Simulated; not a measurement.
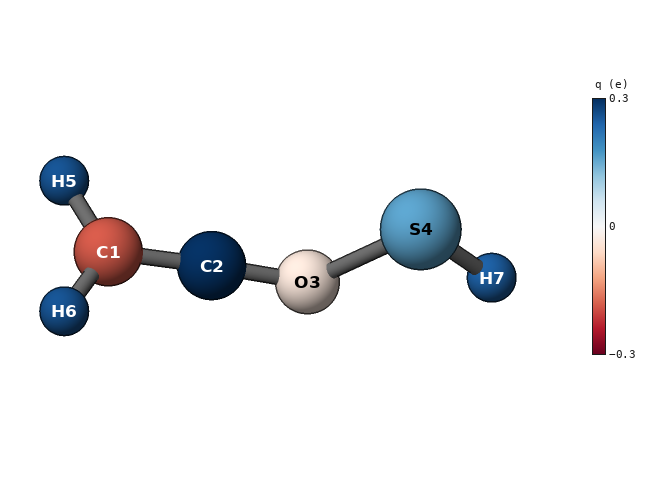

Atoms are coloured by their Mulliken charges. The species has charge +1 and is a spin singlet. Computed geometry: PBE0-D4/def2-TZVP optimisation. No frequency run is at hand to confirm it as a minimum. Properties computed with RKS PBE0-D4/def2-TZVP.

Give the Mulliken charges atom by atom.

```csv
atom,value (e)
C1,−0.18
C2,0.30
O3,−0.03
S4,0.16
H5,0.26
H6,0.26
H7,0.25
```

Mulliken values depend strongly on the basis set and can even reverse the polarity of a bond.

Timing: the PBE0-D4/def2-TZVP run behind this (7 atoms in its input) took 28 s (wall time) on 2 threads of Intel Xeon Platinum 8488C. The host was shared, so the time is rough. The program was a development build.
